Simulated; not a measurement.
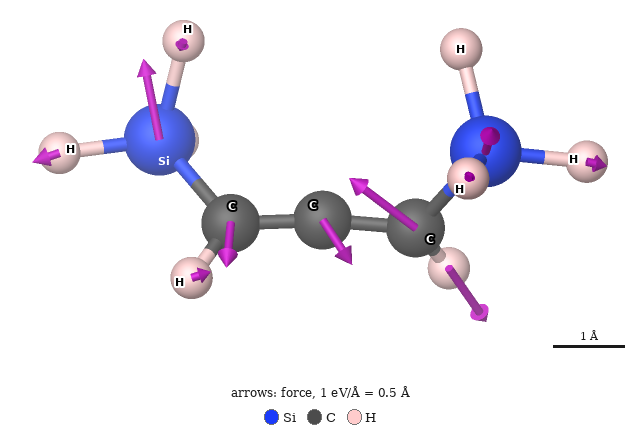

Starting geometry of C₃H₈Si₂ (coarse preliminary run) with the computed forces as purple arrows. The picture is a ball-and-stick view, seen at a tilt.

The start comes from a force field.

Computed with RKS PBE-D4/def2-SVP.

Input file:
```yaml
crystal:
  periodic: [false, false, false]
  atoms:
    - {symbol: Si, position_ang: [-1.270700, -1.396200, 1.677900]}
    - {symbol: C, position_ang: [0.334600, -0.740100, 1.256300]}
    - {symbol: C, position_ang: [0.604700, -0.342900, 0.042500]}
    - {symbol: C, position_ang: [1.039000, 0.044300, -1.145400]}
    - {symbol: Si, position_ang: [0.602200, 1.700700, -1.755900]}
    - {symbol: H, position_ang: [-1.375800, -1.689200, 3.105600]}
    - {symbol: H, position_ang: [-2.321000, -0.310500, 1.407800]}
    - {symbol: H, position_ang: [-1.607600, -2.549400, 0.870900]}
    - {symbol: H, position_ang: [1.077600, -0.699500, 2.093000]}
    - {symbol: H, position_ang: [1.475300, -0.637700, -1.796700]}
    - {symbol: H, position_ang: [-0.870500, 1.974600, -1.685800]}
    - {symbol: H, position_ang: [1.315700, 2.737400, -0.898600]}
    - {symbol: H, position_ang: [1.017000, 1.873600, -3.156800]}
basis:
  gaussian: {orbitals: def2-SVP}
hamiltonian: {xc: pbe, dispersion: d4}
relax: {f_tol: 0.03, max_steps: 200}
```

Run as
```bash
dft run in.yaml --threads 4 --pin off --events-out ev --progress --plain --max-ram 10444MiB
```

What follows when this structure is relaxed?

Answer. It isn't relaxed: the largest force vector, on H10, is 2.66 eV/Å. The final displacements have little in common with the starting forces (cosine between the two patterns −0.02). The atom that moves furthest after the best rigid fit is H12 (1.38 Å). Largest moves by element: H 1.38 Å, C 0.39 Å, Si 0.19 Å. Some distances before and after: Si1–C2 1.785 → 1.880 Å, C4–H10 1.039 → 1.107 Å, C4–Si5 1.819 → 1.880 Å, Si1–H8 1.447 → 1.502 Å. Among the angles between lasting bonds that change: C2–C3–C4 172.8° → 177.3°, C3–C2–H9 123.1° → 118.9°, C4–Si5–H11 112.7° → 109.1°. Among other motions, groups turn about Si1–C2 by about 60°, C4–Si5 by about 60°. The energy falls by 11.7 kcal/mol in 19 accepted moves (21 points after the start). Largest force component: 2.2 eV/Å at the start, 0.027 eV/Å at the end. The line search rejected the trial steps at points 7, 16 of the run, counted from 0.

Time and hardware: a run of the calculation behind this (13 atoms in its input) took 28 s on 4 threads of Arm Neoverse V1. The host was shared with other jobs. The program was a development build.
